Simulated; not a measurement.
# Structure of Hf₂CN

Hf₂CN in the tetragonal space group P4/mmm, with a = 3.198 Å and c = 4.518 Å. This is the relaxed structure, by LDA.

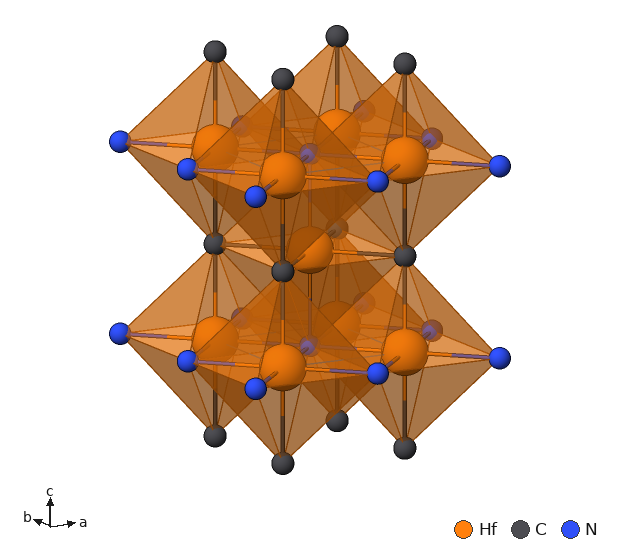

The Hf atoms sit inside the shaded polyhedra. Thin lines mark the conventional cell. Atoms beyond the cell are drawn where they complete the neighbours of those inside.

Of the 2 Hf atoms in the cell, 1 has four N and two C neighbours, 2.26 Å away, at the corners of a regular octahedron. The other 1 has four C and two N neighbours, 2.26 Å away, at the corners of a regular octahedron. Each C is bound to six Hf. Each N is bound to six Hf. Taken together, the bonds run through the whole crystal in three dimensions.

The conventional cell holds 1 formula unit in 46.2 Å³, which makes a density of 13.76 g/cm³. The structure was constructed for the calculation and doesn't come from an experiment.

The run (cell relaxation, LDA, Hf2CN, 8 atoms, k-mesh 10×10×10, cutoff 420 eV) took 52 s on 8 threads of Arm Neoverse N1, shared host.
